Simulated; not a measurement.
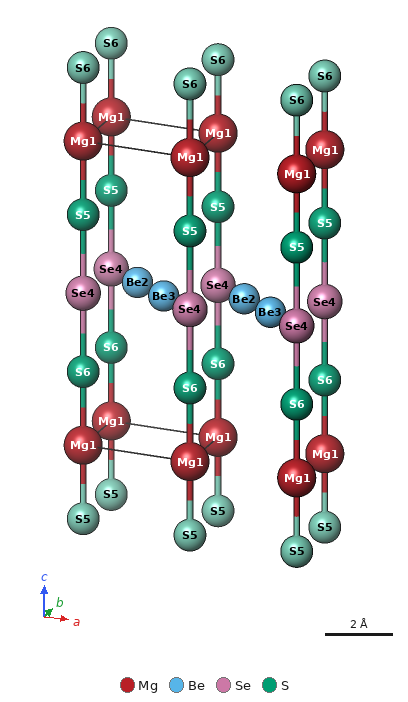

Fig. 1: The input geometry (ball-and-stick view of the cell of the calculation, repeated 2 × 1 × 1, seen slightly off an axis; neighbours outside the cell are drawn fainter; atoms are numbered from 1 in the order of the input).

Single-point calculation of MgBe₂SeS₂

The run: single-point calculation of MgBe₂SeS₂ (P6/mmm, 6 atoms in the cell). Method and program: DFT, PBE, plane waves, norm-conserving potentials, no spin polarisation.

The structure was made by a generator, so it may or may not be a known phase. Figures and captions count atoms from 1; the log counts them from 0 in places.

**What the program printed**
```
Warning: basis.ecutwfc = 500 eV is below the records' recommended 1197.300995 eV, and the density's cutoff is lower with it unless basis.ecutrho_ratio is high enough to keep the records' density cutoff: compare with a run at a higher cutoff
Engine: dft, x86_64-unknown-linux-gnu
Pseudopotentials: kind: nc
Pseudopotential: Mg, nc, valence charge 10, recommended cutoff 1142.878222 eV (normal), Mg.nc.paw (PseudoDojo's, or run here from an input of PseudoDojo's; its table is named by hamiltonian.pseudopotentials.accuracy)
Pseudopotential: Be, nc, valence charge 4, recommended cutoff 1197.300995 eV (normal), Be.nc.paw (PseudoDojo's, or run here from an input of PseudoDojo's; its table is named by hamiltonian.pseudopotentials.accuracy)
Pseudopotential: Se, nc, valence charge 16, recommended cutoff 1170.089609 eV (normal), Se.nc.paw (PseudoDojo's, or run here from an input of PseudoDojo's; its table is named by hamiltonian.pseudopotentials.accuracy)
Pseudopotential: S, nc, valence charge 6, recommended cutoff 770 eV (normal), S.nc.paw (PseudoDojo's, or run here from an input of PseudoDojo's; its table is named by hamiltonian.pseudopotentials.accuracy)
Functional definition: PBE
  parameter kappa = 0.804
  parameter beta = 0.06672455060314922
  exchange = pbe_x(kappa = kappa, mu = beta*pi^2/3)
  correlation = pbe_c(beta = beta)
Crystal: 6 atoms, lattice volume = 146.395 Å³
Basis set: ecut = 500 eV, 3723 PW (Γ), exchange–correlation on 64×64×144 points (8 copies of the dense FFT grid, shifted against one another)
Bands: 29, of which v1, the nominal top of the filled ones, is band 23 counted from 1 (22 counted from 0)
Symmetry: 24 space group operations
Space group: P6/mmm (ITA 191), of the structure as read, at distance tolerance 5.3e-5 Å
k-points: 57 of 576
Non-local potential: Mg, projectors of the file, l = 0: 2, l = 1: 2
Non-local potential: Be, projectors of the file, l = 0: 2, l = 1: 2
Non-local potential: Se, projectors of the file, l = 0: 2, l = 1: 2, l = 2: 2
Non-local potential: S, projectors of the file, l = 0: 2, l = 1: 2, l = 2: 2
Initial density: superposition of atomic densities (chi_scale 0.1, normalization cell, long waves kept (reshape's long-wave potential 0.62 eV rms))
Initial wavefunctions: pseudopotential atomic-orbital guess
Functional: x = pbe(κ = 0.804, μ = 0.2195149727645171), c = pbe(β = 0.06672455060314922)
SCF iter   1: F=—  HF=-6155.288482 eV  |F-HF|=—  |Δ(HF+E_count)|=         —  Δρ=2.77e-1  dr2=4.29e1  ethr=3.10e-3  ⟨swp⟩=7.7  Hψ=9916  notcnv=0
preconditioner: auto → LDOS  [metal: Δε(μ)=0.060 eV  Ē_g=8.222 eV  σ=0.100 eV  W_gap=0.33  n_scr=36 (ndim 8)  ℏωp=15.0 eV  f_vac=0.043  D(μ)=1.29/eV (n_scr^D=2)  β→1.0]
SCF iter   2: F=—  HF=-6140.831274 eV  |F-HF|=—  |Δ(HF+E_count)|=    1.45e1  Δρ=4.37e-2  dr2=1.15e1  ethr=3.10e-3  ⟨swp⟩=4.4  Hψ=5318  notcnv=0  defer=59
SCF iter   3: F=—  HF=-6139.639196 eV  |F-HF|=—  |Δ(HF+E_count)|=    1.19e0  Δρ=7.40e-3  dr2=1.26e-1  ethr=3.10e-3  ⟨swp⟩=3.6  Hψ=3668  notcnv=0  defer=56
SCF iter   4: F=—  HF=-6139.634632 eV  |F-HF|=—  |Δ(HF+E_count)|=   4.56e-3  Δρ=1.38e-3  dr2=7.47e-3  ethr=2.73e-4  ⟨swp⟩=2.3  Hψ=2871  notcnv=0  defer=57
SCF iter   5: F=—  HF=-6139.634624 eV  |F-HF|=—  |Δ(HF+E_count)|=   7.30e-6  Δρ=5.80e-4  dr2=1.21e-3  ethr=1.62e-5  ⟨swp⟩=2.0  Hψ=2244  notcnv=0  defer=57
SCF iter   6: F=—  HF=-6139.634334 eV  |F-HF|=—  |Δ(HF+E_count)|=   2.90e-4  Δρ=1.25e-4  dr2=4.01e-5  ethr=2.62e-6  ⟨swp⟩=2.0  Hψ=2193  notcnv=0  defer=57
SCF iter   7: F=—  HF=-6139.634492 eV  |F-HF|=—  |Δ(HF+E_count)|=   1.58e-4  Δρ=4.86e-5  dr2=5.12e-6  ethr=8.73e-8  ⟨swp⟩=2.0  Hψ=2936  notcnv=0  defer=57
SCF iter   8: F=—  HF=-6139.634492 eV  |F-HF|=—  |Δ(HF+E_count)|=   5.40e-7  Δρ=1.59e-5  dr2=1.48e-6  ethr=1.11e-8  ⟨swp⟩=2.0  Hψ=1841  notcnv=0  defer=57
SCF iter   9: F=—  HF=-6139.634492 eV  |F-HF|=—  |Δ(HF+E_count)|=   1.78e-7  Δρ=4.55e-6  dr2=1.32e-7  ethr=3.21e-9  ⟨swp⟩=1.1  Hψ=1600  notcnv=0  defer=57
SCF iter  10: F=-6139.634492 eV  HF=-6139.634492 eV  |F-HF|=2.60e-9  |Δ(HF+E_count)|=   2.33e-8  Δρ=1.00e-6  dr2=3.21e-9  ethr=2.17e-10  ⟨swp⟩=11.8  Hψ=7859  notcnv=0
SCF 1 converged in 10 iterations: F = -6139.634492 eV  dr2 = 3.21e-9
```

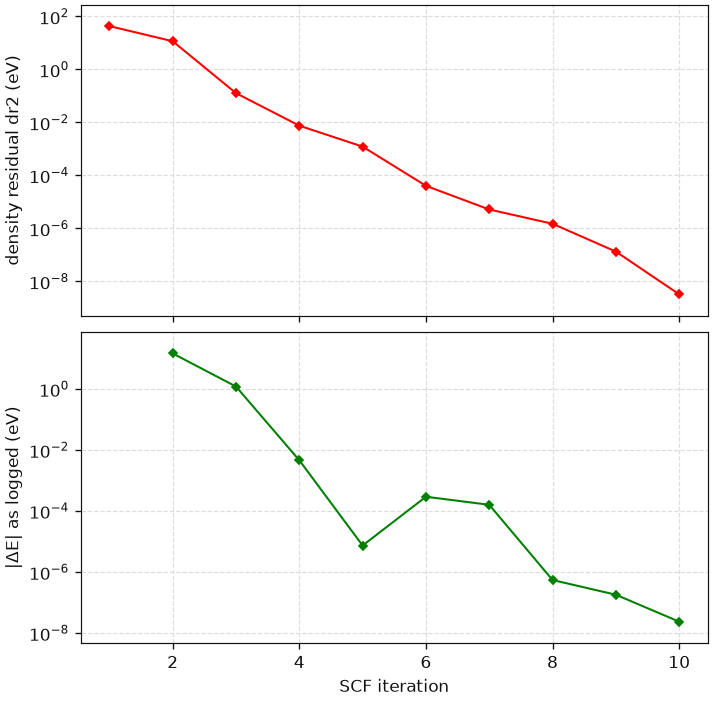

Fig. 2: Convergence of the self-consistent field: density residual dr2 and size of the energy change against the SCF iteration. The residual falls at every step.

```
SCF converged after 10 iterations
Free energy (F): -6139.634492 eV
Harris-Foulkes:  -6139.634492 eV  (|F-HF|=2.60e-9)
Internal energy: -6139.628595 eV  (E = F + TS)
E sigma→0 (E₀):  -6139.631543 eV
Entropy (-TS):   -0.005897 eV (-0.983 meV/atom)
Fermi energy:    3.684652 eV
--- Per-component energies (eV) ---
  E_band       = -1288.562253
  E_kinetic    = 3390.155859
  E_local      = -6542.036907  (includes V_loc(G=0)·N_el)
  E_nonlocal   = -2000.882925
  E_hartree    = 2449.496085
  E_xc         = -1134.988196
  E_vxc        = -1034.788883  (∫ρ·V_xc dr)
  E_ewald      = -2301.372511
  E_smearing   = -0.005897  (= −TS)
  E_closure    = 0.000000  (closes the sum)
  Σ components = -6139.634492   (vs F -6139.634492, Δ=0.00e0)
--- Forces (eV/Å), atoms counted from 1 ---
  atom   1  Mg     0.00000000     0.00000000     0.00000000
  atom   2  Be     0.00000000    -0.00000000     0.00000000
  atom   3  Be     0.00000000     0.00000000     0.00000000
  atom   4  Se    -0.00000000    -0.00000000     0.00000000
  atom   5  S      0.00000000    -0.00000000     0.15773021
  atom   6  S      0.00000000    -0.00000000    -0.15773021
  max |Σ_I F_I| component: 2.31e-18 eV/Å
--- Stress (GPa, compression-positive) ---
        0.206834       0.000000       0.000000
       -0.000000       0.206834       0.000000
        0.000000       0.000000       2.626843
  P = ⅓ Tr σ = 1.0135 GPa (10.135 kbar)
--- Band table (eV; the first three rows and the last of 57) ---
  k-point 0: bands = ["-97.8011", "-97.6445", "-78.5414", "-46.1626", "-45.9204", "-45.9204", "-45.9109", "-45.9109", "-39.9826", "-39.9826", "-39.8743", "-12.7130", "-8.3606", "-7.4735", "-2.1384", "-1.1934", "-1.1934", "0.3002", "1.7018", "3.0539", "3.0539", "3.4345", "3.4345", "3.4589", "3.4589", "4.7658", "5.2113", "6.2728", "9.1642"]
  k-point 1: bands = ["-97.8243", "-97.7087", "-78.5442", "-46.1206", "-46.1206", "-46.0923", "-46.0923", "-46.0318", "-40.0662", "-40.0662", "-39.8683", "-12.7123", "-8.4235", "-7.3724", "-2.4094", "-1.1934", "-1.1934", "0.8823", "1.7115", "3.0223", "3.0223", "3.4286", "3.4286", "3.4963", "3.4963", "3.8204", "5.4175", "6.6409", "9.1516"]
  k-point 2: bands = ["-97.6777", "-97.6606", "-78.5367", "-46.0518", "-45.8626", "-45.8626", "-45.6210", "-45.6210", "-39.9250", "-39.9250", "-39.7270", "-12.7103", "-8.4765", "-7.2803", "-2.6322", "-1.1932", "-1.1932", "1.6067", "1.9353", "2.7955", "2.9994", "2.9994", "3.4364", "3.4364", "3.5303", "3.5303", "5.4355", "6.9516", "9.1593"]
  k-point 56: bands = ["-97.7474", "-97.7474", "-78.5416", "-46.0436", "-46.0103", "-46.0103", "-45.9998", "-45.9998", "-40.0252", "-40.0252", "-39.8497", "-12.4356", "-8.2424", "-7.0907", "-3.3212", "-3.3212", "-2.1835", "1.6156", "1.6156", "1.9976", "2.6035", "2.6035", "4.4051", "4.7778", "5.7918", "5.7918", "6.5219", "6.5219", "7.6780"]
```

This output came from the following input.

**Input file**
```yaml
crystal:
  lattice:
    - [4.2705743894, 0.0, 0.0]
    - [-2.1352871947, 3.69842591, 0.0]
    - [0.0, 0.0, 9.2688001641]
  atoms:
    - { symbol: Mg, position: [0.0, 0.0, 0.0] }
    - { symbol: Be, position: [0.3333333333, 0.6666666667, 0.5] }
    - { symbol: Be, position: [0.6666666667, 0.3333333333, 0.5] }
    - { symbol: Se, position: [0.0, 0.0, 0.5] }
    - { symbol: S, position: [0.0, 0.0, 0.7581541166] }
    - { symbol: S, position: [0.0, 0.0, 0.2418458834] }
basis:
  ecutwfc: "500 eV"
kpoints:
  mp_grid: { grid: [12, 12, 4] }
hamiltonian:
  xc: pbe
  pseudopotentials: { kind: nc, accuracy: standard }
scf:
  occupations: { method: gaussian, width: 0.1 }
output:
  forces: true
  eigenvalues: true
  stress: true
```

Launched with:
```bash
dft run input.yaml --threads 1 --pin off --max-ram 2560MiB --backend cpu --events-out ev --progress --plain --runs-dir out
```

**Summary**

```json
{"quantity": "outcome", "value": "converged"}
{"quantity": "space group (tolerance 0.01 Å)", "value": "P6/mmm (191)"}
{"quantity": "electrons treated", "value": "46"}
{"quantity": "free energy", "value": "−6139.6345 eV"}
{"quantity": "Fermi energy", "value": "3.685 eV"}
{"quantity": "gap on the k-point mesh", "value": "none (metallic)"}
{"quantity": "pressure", "value": "1.01 GPa"}
{"quantity": "largest force (length of the vector)", "value": "0.158 eV/Å"}
{"quantity": "hardware", "value": "1 thread of Intel Xeon @ 2.70GHz, 189 GiB of memory available, shared host"}
{"quantity": "wall time", "value": "17 s"}
{"quantity": "peak memory", "value": "0.48 GiB"}
```

**Notes**

Settings chosen away from the usual ones: hamiltonian.pseudopotentials set to {"kind": "nc", "accuracy": "standard"}; basis.ecutwfc set to 500 eV (from 420). These settings are looser than, or depart from, a standard set-up, so the numbers are not reference values for this system. Warnings of the run: the cutoff is below the recommended one.
